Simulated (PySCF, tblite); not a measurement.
# C4H12BN: geometry, infrared bands and NMR shifts

What infrared bands and NMR shifts should C4H12BN (`C=C[B@H-](C)[NH2+]C`) show?

The runs use tblite 0.8.0 and PySCF 2.14.0, with density-fitted response routines of our own; the level of theory stands in each step. All values are computed, except where a source is named. Atoms count from 0, in the outputs and in this text.

## 1. The molecule as given

18 atoms, charge 0, multiplicity 1; geometry from: force field or distance geometry start.

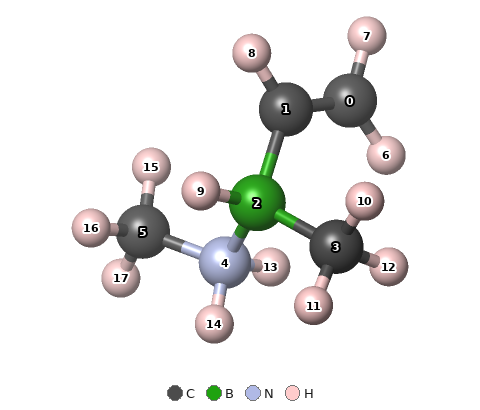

The starting geometry (carbon dark grey, boron green, nitrogen light blue, hydrogen pink), atoms numbered; sticks join atoms by distance.

## 2. Geometry optimisation with GFN2-xTB

The job: settings as JSON, then the geometry in Å.

```
{"job": {"kind": "relax", "xc": "GFN2-xTB", "basis": "xTB"}, "charge": 0, "multiplicity": 1}
C     -1.684800     0.848700     1.124900
C     -1.162700     0.899500    -0.107700
B     -0.153500    -0.227400    -0.638600
C     -0.898900    -1.647800    -0.687100
N      1.126100    -0.305800     0.227000
C      1.953800     0.894500     0.077100
H     -1.473300     0.042300     1.808000
H     -2.358900     1.644400     1.454200
H     -1.400200     1.721000    -0.752000
H      0.126300     0.053600    -1.761400
H     -1.874700    -1.570400    -1.206700
H     -0.267200    -2.389500    -1.219600
H     -1.077700    -2.025000     0.363000
H      0.886500    -0.434000     1.225600
H      1.688900    -1.120500    -0.086500
H      1.417800     1.798000     0.458300
H      2.262300     1.050000    -0.977000
H      2.881500     0.774800     0.686600
```

Command:

```console
$ OMP_NUM_THREADS=1 python probes_run.py task.json out
```

The driver reads the jobs from task.json and runs them one after another.

Output:

```text
step      E/eV     max force
  0    -510.84598    2.226
  1    -511.02358    1.151
  2    -511.09492    0.743
  3    -511.12870    0.530
  4    -511.15377    0.358
  5    -511.17085    0.348
  6    -511.17928    0.191
  7    -511.18458    0.157
  8    -511.18830    0.163
  9    -511.19103    0.189
 10    -511.19308    0.143
 11    -511.19474    0.152
 12    -511.19612    0.113
 13    -511.19738    0.101
 14    -511.19878    0.127
 15    -511.20054    0.138
 16    -511.20266    0.158
 17    -511.20482    0.102
 18    -511.20678    0.097
 19    -511.20850    0.100
 20    -511.20995    0.125
 21    -511.21103    0.087
 22    -511.21185    0.067
 23    -511.21264    0.075
 24    -511.21347    0.099
 25    -511.21428    0.096
 26    -511.21501    0.060
 27    -511.21566    0.065
 28    -511.21622    0.058
 29    -511.21662    0.051
 30    -511.21689    0.040
 31    -511.21716    0.042
 32    -511.21752    0.052
 33    -511.21798    0.060
 34    -511.21843    0.051
 35    -511.21885    0.054
 36    -511.21929    0.056
 37    -511.21984    0.063
 38    -511.22049    0.074
 39    -511.22121    0.078
 40    -511.22206    0.081
 41    -511.22326    0.108
 42    -511.22516    0.134
 43    -511.22791    0.154
 44    -511.23084    0.131
 45    -511.23289    0.091
 46    -511.23433    0.097
 47    -511.23465    0.129
 48    -511.23606    0.117
 49    -511.23673    0.065
 50    -511.23748    0.048
 51    -511.23782    0.067
 52    -511.23839    0.081
 53    -511.23881    0.054
 54    -511.23913    0.041
 55    -511.23941    0.047
 56    -511.23977    0.066
 57    -511.24012    0.057
 58    -511.24041    0.041
 59    -511.24063    0.045
 60    -511.24090    0.062
 61    -511.24140    0.092
 62    -511.24214    0.090
 63    -511.24282    0.058
 64    -511.24354    0.058
 65    -511.24430    0.068
 66    -511.24502    0.196
 67    -511.24569    0.137
 68    -511.24704    0.078
 69    -511.24848    0.073
 70    -511.24984    0.096
 71    -511.25103    0.124
 72    -511.25224    0.101
 73    -511.25365    0.092
 74    -511.25448    0.059
 75    -511.25508    0.043
 76    -511.25550    0.063
 77    -511.25586    0.045
 78    -511.25621    0.042
 79    -511.25665    0.044
 80    -511.25702    0.062
 81    -511.25729    0.040
 82    -511.25749    0.031
 83    -511.25765    0.033
 84    -511.25782    0.034
 85    -511.25795    0.025
 86    -511.25803    0.025
 87    -511.25809    0.025
 88    -511.25818    0.032
 89    -511.25825    0.027
 90    -511.25830    0.014
 91    -511.25833    0.010
```

Along the way: (not every step is listed)

```csv
step,energy from step 0 (eV),largest force (eV/Å)
0,0.0000,2.2263
1,-0.1776,1.1511
2,-0.2489,0.7425
3,-0.2827,0.5304
4,-0.3078,0.3579
5,-0.3249,0.3484
6,-0.3333,0.1908
7,-0.3386,0.1572
8,-0.3423,0.1626
15,-0.3546,0.1380
22,-0.3659,0.0666
29,-0.3706,0.0506
36,-0.3733,0.0564
43,-0.3819,0.1539
50,-0.3915,0.0477
57,-0.3941,0.0565
64,-0.3976,0.0581
71,-0.4051,0.1236
78,-0.4102,0.0417
85,-0.4120,0.0246
86,-0.4121,0.0254
87,-0.4121,0.0254
88,-0.4122,0.0324
89,-0.4123,0.0268
90,-0.4123,0.0141
91,-0.4124,0.0096
```

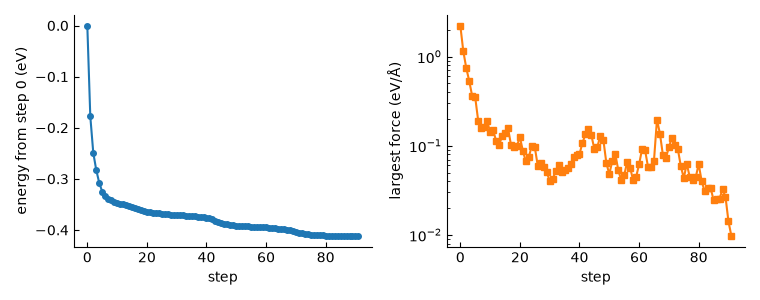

Energy and largest force along the relaxation.

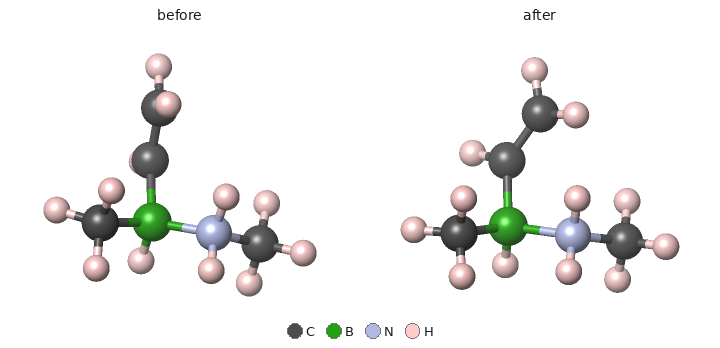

Before and after, at one scale.

Distances of close pairs at the start and the end, largest changes first:

```csv
bond,before (Å),after (Å),change (Å)
B2–N4,1.547,1.645,+0.098
C3–H12,1.130,1.090,-0.040
C5–H15,1.118,1.088,-0.030
B2–C3,1.605,1.630,+0.026
C5–H17,1.116,1.092,-0.024
N4–H14,1.039,1.016,-0.023
C5–H16,1.109,1.088,-0.022
C3–H10,1.108,1.087,-0.022
```

The final coordinates are the input of the step that follows.

## 3. Infrared spectrum with GFN2-xTB

The job: settings as JSON, then the geometry in Å.

```
{"job": {"kind": "ir", "xc": "GFN2-xTB", "basis": "xTB"}, "charge": 0, "multiplicity": 1}
C     -1.366102     1.173276     1.179490
C     -1.297046     0.787930    -0.086814
B     -0.261014    -0.212291    -0.778834
C     -0.863001    -1.725727    -0.850890
N      1.053116    -0.340202     0.201984
C      1.911580     0.838186     0.252358
H     -0.661231     0.852707     1.938321
H     -2.136785     1.833180     1.552870
H     -2.072221     1.176001    -0.741478
H      0.148855     0.182463    -1.827929
H     -1.726267    -1.771914    -1.509061
H     -0.138609    -2.446075    -1.234912
H     -1.194876    -2.084451     0.123870
H      0.666664    -0.539933     1.120587
H      1.572038    -1.155079    -0.112215
H      1.318956     1.686014     0.588803
H      2.274512     1.054365    -0.749825
H      2.762672     0.697868     0.922019
```

Output:

```text
mode    cm-1     km/mol
  1      72.0      0.64
  2     115.6      0.88
  3     166.2      2.48
  4     178.3      3.86
  5     216.0      0.58
  6     239.3      2.13
  7     267.8      9.88
  8     349.9      4.43
  9     459.7      2.14
 10     572.5      0.54
 11     622.5     40.71
 12     713.2     32.70
 13     771.2      9.40
 14     856.1     29.36
 15     890.0      6.05
 16     922.6     20.47
 17     948.6     21.87
 18     965.8     19.94
 19    1025.7     12.32
 20    1052.8      0.34
 21    1053.8      7.01
 22    1087.6    101.96
 23    1107.0    108.59
 24    1138.9     96.13
 25    1210.6     82.25
 26    1255.5      0.12
 27    1298.2      1.21
 28    1402.6      0.53
 29    1407.4      4.64
 30    1454.6      8.00
 31    1467.5      3.14
 32    1485.3     24.18
 33    1502.3     38.60
 34    1529.8      0.56
 35    1540.6      0.48
 36    1683.7      0.62
 37    2430.4    240.57
 38    2974.7    123.78
 39    2986.1     46.92
 40    2992.4     68.26
 41    3006.5      2.32
 42    3013.5    199.89
 43    3048.5     49.93
 44    3048.8     13.56
 45    3052.1     40.96
 46    3053.7     64.95
 47    3364.5      5.07
 48    3379.4      5.52
```

The strongest bands and the atoms that carry them (share of the mass-weighted mode):

```csv
cm⁻¹,km/mol,atoms
1088,102.0,"H9 39 %, C5 14 %, H13 10 %"
1107,108.6,"N4 39 %, C5 29 %, H9 11 %"
1139,96.1,"B2 38 %, H9 34 %"
1211,82.2,"H13 24 %, H14 22 %, N4 18 %, H17 14 %"
2430,240.6,H9 93 %
2975,123.8,H11 86 %
2992,68.3,H12 85 %
3014,199.9,"H6 53 %, H8 39 %"
```

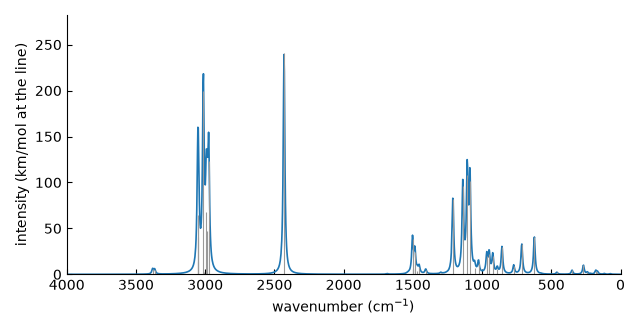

The infrared spectrum from these modes, unscaled. Lines are broadened to a width of 14 cm⁻¹ (Lorentzian).

## 4. Nuclear shieldings: PBE0/pcSseg-1

Settings changed since step 3:

```diff
@@ -1,2 +1,2 @@
-{"job": {"kind": "ir", "xc": "GFN2-xTB", "basis": "xTB"}, "charge": 0, "multiplicity": 1}
+{"job": {"kind": "nmr", "xc": "PBE0", "basis": "pcSseg-1"}, "charge": 0, "multiplicity": 1}
 C     -1.366102     1.173276     1.179490
```

Level: GIAO PBE0/pcSseg-1 NMR shielding, non-relativistic, gas phase.

Output:

```text
coarse grid: 13936 points
cycle   1  E = -238.7923014662  dE =  4.400e-01  |g| = 5.412e-01  |ddm| = 3.475e+00
cycle   2  E = -238.7717265197  dE =  2.057e-02  |g| = 6.172e-01  |ddm| = 1.280e+00
cycle   3  E = -238.8781707560  dE = -1.064e-01  |g| = 9.642e-02  |ddm| = 7.358e-01
cycle   4  E = -238.8801630234  dE = -1.992e-03  |g| = 3.975e-02  |ddm| = 9.485e-02
cycle   5  E = -238.8805491041  dE = -3.861e-04  |g| = 7.071e-03  |ddm| = 3.608e-02
cycle   6  E = -238.8805619751  dE = -1.287e-05  |g| = 1.843e-03  |ddm| = 9.151e-03
cycle   7  E = -238.8805627888  dE = -8.137e-07  |g| = 4.503e-04  |ddm| = 1.994e-03
final grid: 131496 points
cycle   8  E = -238.9116115284  dE = -5.471e-05  |g| = 9.337e-03  |ddm| = 3.162e-02
cycle   9  E = -238.9116062265  dE =  5.302e-06  |g| = 1.051e-02  |ddm| = 1.799e-02
cycle  10  E = -238.9116342658  dE = -2.804e-05  |g| = 1.034e-03  |ddm| = 9.526e-03
cycle  11  E = -238.9116344947  dE = -2.289e-07  |g| = 3.009e-04  |ddm| = 8.839e-04
cycle  12  E = -238.9116345153  dE = -2.058e-08  |g| = 9.753e-05  |ddm| = 3.090e-04
cycle  13  E = -238.9116345175  dE = -2.172e-09  |g| = 3.014e-05  |ddm| = 9.860e-05
cycle  14  E = -238.9116345177  dE = -1.964e-10  |g| = 4.209e-06  |ddm| = 2.392e-05
converged SCF energy = -238.9116345177

GIAO shielding tensors (ppm)
atom      isotropic    diamagn.    paramagn.     s11        s22        s33       span
  0 C       73.807     257.015    -183.208    -41.239     92.593    170.067    211.306
  1 C       21.244     258.122    -236.879   -122.980     11.008    175.702    298.681
  2 B      113.843     185.663     -71.821    100.750    110.454    130.324     29.574
  3 C      177.259     250.607     -73.349    170.372    172.468    188.936     18.564
  4 N      212.156     320.940    -108.784    196.247    212.358    227.862     31.615
  5 C      155.348     244.770     -89.422    132.257    145.168    188.618     56.361
  6 H       27.017      34.932      -7.915     23.684     25.984     31.384      7.700
  7 H       26.242      29.968      -3.726     23.583     24.834     30.310      6.728
  8 H       24.591      31.916      -7.325     21.341     25.222     27.209      5.868
  9 H       29.297      31.708      -2.411     26.745     29.291     31.856      5.110
 10 H       31.332      30.522       0.810     27.350     28.472     38.173     10.823
 11 H       32.109      31.556       0.553     28.328     29.631     38.368     10.041
 12 H       32.404      32.178       0.225     29.201     30.870     37.140      7.939
 13 H       28.659      34.902      -6.244     24.231     25.458     36.287     12.057
 14 H       29.300      32.697      -3.397     21.702     28.001     38.197     16.495
 15 H       28.426      29.892      -1.465     23.059     29.171     33.049      9.990
 16 H       29.207      28.805       0.402     24.795     27.400     35.428     10.633
 17 H       29.307      27.672       1.635     24.395     26.758     36.768     12.372
```

It took 25 s on 1 thread of Arm Neoverse V1, shared host; peak memory 0.74 GiB.

The references, computed at this level on geometries of the same kind, shield at (ppm): 1H TMS 31.72, 13C TMS 186.9, 15N NH3 267.7, 11B BF3·OEt2 100.1. Their shielding less the atom's gives the shift. The references are single molecules in the gas phase, so shifts against H2O, NH3, PH3, H3PO4 or CFCl3 are not on the usual liquid scales and can be off by tens of ppm. Atoms listed in one row are averaged.

```csv
atoms,environment,σ (ppm),δ (ppm),δ scaled to CDCl3
C1,alkene CH,21.2,165.7,159.8
C0,terminal =CH2 carbon,73.8,113.1,108.5
C5,methyl carbon bonded to N,155.3,31.6,28.9
C3,methyl carbon bonded to B,177.3,9.7,7.5
H8,hydrogen on an alkene CH,24.59,7.13,6.82
H7,hydrogen on a terminal =CH2 carbon,26.24,5.47,5.27
H6,hydrogen on a terminal =CH2 carbon,27.02,4.70,4.54
H13,hydrogen on a donor nitrogen of a Lewis adduct,28.66,3.06,–
"H15, H16, H17",hydrogen on a methyl carbon bonded to N,28.98,2.74,2.69
H9,"hydrogen on a boron bonded to 2 C, N",29.30,2.42,–
H14,hydrogen on a donor nitrogen of a Lewis adduct,29.30,2.42,–
"H10, H11, H12",hydrogen on a methyl carbon bonded to B,31.95,-0.23,-0.11
B2,"boron bonded to 2 C, N, H",113.8,-13.8,–
N4,donor nitrogen of a Lewis adduct,212.2,55.6,–
```

The scaled column applies a straight-line fit of computed shieldings to shifts measured in CDCl3 (root-mean-square error 0.16 ppm for H, 1.9 ppm for C).

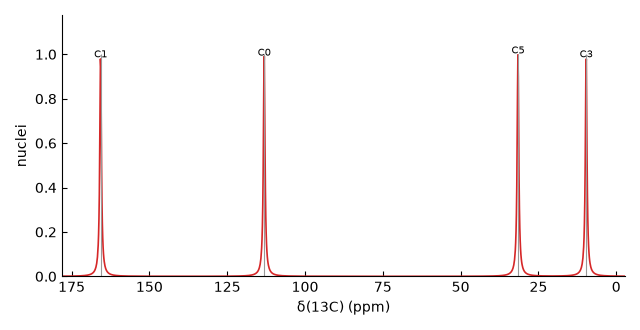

13C lines at the computed shifts, without couplings. Lines are broadened to a width of 0.62 ppm (Lorentzian).

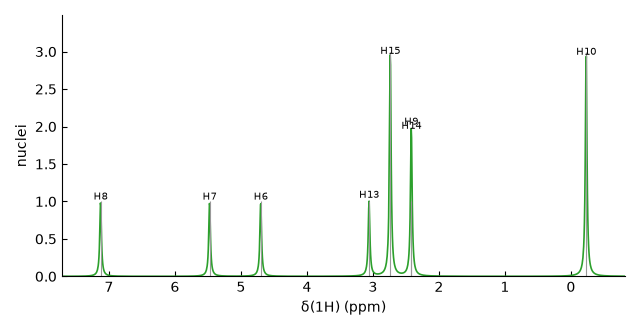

1H lines at the computed shifts, without couplings. Lines are broadened to a width of 0.03 ppm (Lorentzian).

Charges from the same density, by scheme (e):

```csv
atoms,Mulliken,IAO,Hirshfeld,ESP fit
C0,-0.24,-0.36,-0.14,-0.42
C1,-0.35,-0.22,-0.11,-0.31
B2,0.27,-0.06,0.01,0.45
C3,-0.50,-0.55,-0.21,-0.61
N4,-0.43,-0.27,-0.04,-0.31
C5,-0.13,-0.31,-0.04,-0.25
```

IAO charges:

C0 -0.36; C1 -0.22; B2 -0.06; C3 -0.55; N4 -0.27; C5 -0.31; H6 0.10; H7 0.14; H8 0.14; H9 -0.03; H10 0.15; H11 0.11; H12 0.12; H13 0.28; H14 0.29; H15 0.17; H16 0.17; H17 0.14

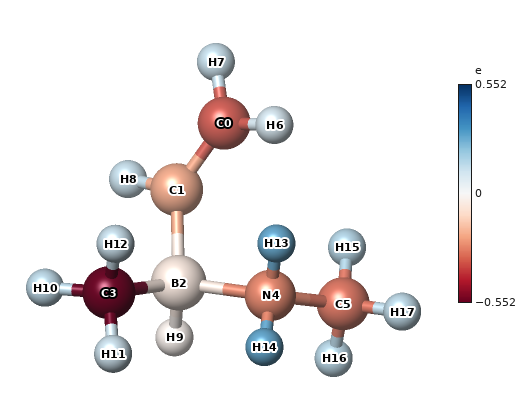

IAO charges, as colours on the atoms.

Mayer bond orders: C0–C1 1.97, C1–B2 0.92, B2–C3 0.98, B2–N4 0.55, N4–C5 0.95.

The fields below are evaluated on a grid from the run's orbitals.

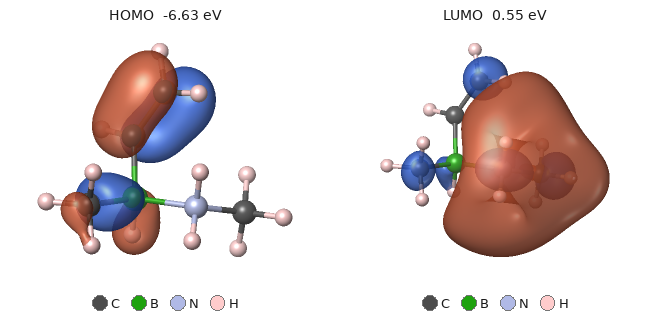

PBE0/pcSseg-1 orbitals near the gap, drawn at the value that encloses 70 % of each; the two colours are the two signs.

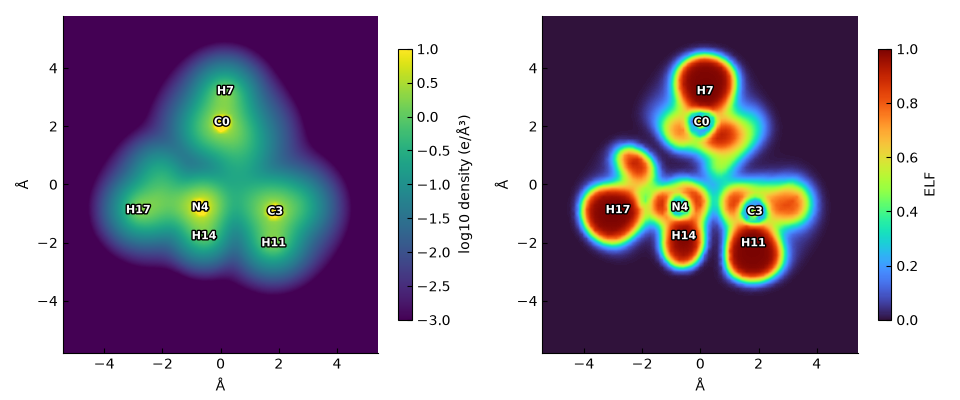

Density (left) and ELF (right) in a plane through or near 7 of the atoms.

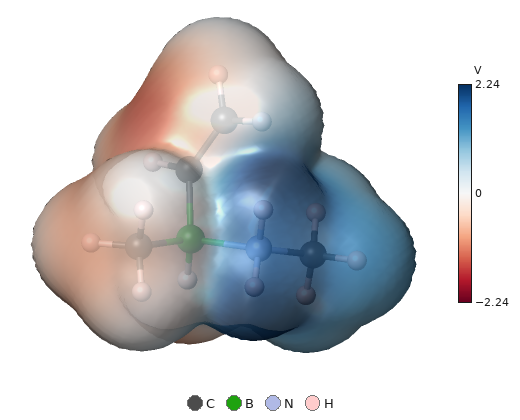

Electrostatic potential on the surface of density 0.002 e/bohr³; red is low, blue high. It runs from -1.20 V near C0 to 2.24 V near H14.

## 5. Results

| quantity | value |
| --- | --- |
| strongest single infrared mode (GFN2-xTB) | 2430 cm⁻¹, 241 km/mol |
| zero-point energy (GFN2-xTB) | 99.2 kcal/mol |
| 13C shifts against TMS (PBE0/pcSseg-1) | 165.7, 113.1, 31.6, 9.7 ppm |
| 1H shifts against TMS (PBE0/pcSseg-1, means over atoms taken as alike) | 7.13, 5.47, 4.70, 3.06, 2.74, 2.42, 2.42, -0.23 ppm |
| 11B shifts against BF3·OEt2 (PBE0/pcSseg-1) | -13.8 ppm |
| 15N shifts against NH3 (PBE0/pcSseg-1) | 55.6 ppm |
| surface potential, least and greatest | -1.20 V and 2.24 V |

**Reading.** Over 91 steps the energy fell by 0.412 eV; of the close pairs, B2–N4 changed most, 1.547 to 1.645 Å. All 48 modes are real, so the xTB geometry is a minimum. The strongest single mode, at 2430 cm⁻¹, moves mainly H9. Unscaled tight-binding wavenumbers are off by several per cent, some by more. Its intensities can rank the bands wrongly. H8 (hydrogen on an alkene CH) lies farthest downfield among hydrogen, at 7.13 ppm; attached to an sp2 carbon and in the plane of the double bond. At PBE0/pcSseg-1: The largest span, 299 ppm, is at C1, where the paramagnetic term is -237 ppm.
